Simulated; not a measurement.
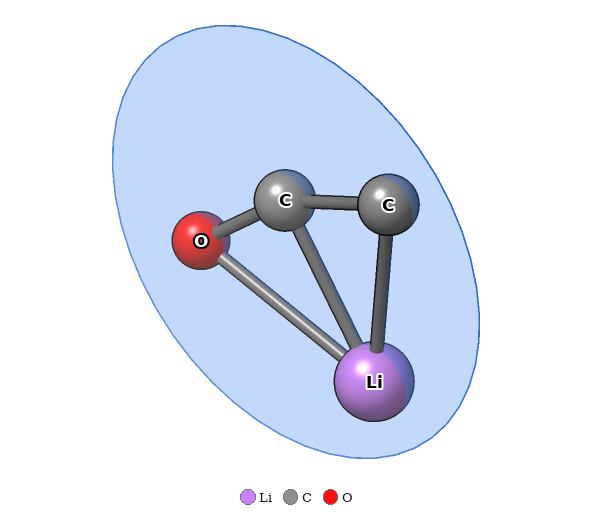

All proper rotation axes (lines) and mirror planes (discs) of the structure are drawn in. Atoms fade into the background with distance from the viewer. The species has charge −1 and is a spin singlet. The computed structure is the end point of a PBE-D4/def2-SVPD optimisation. No frequency run is at hand to confirm it as a minimum.

### Name the symmetry elements and the point group.

It has 1 mirror plane. Point group Cs. The group has 2 operations. The geometry is achiral, and symmetry allows a dipole moment.

Cost: the calculation behind this (4 atoms in its input) took 13 s of wall time on 2 threads of Arm Neoverse V2. The host was shared with other jobs. The program was a development build.
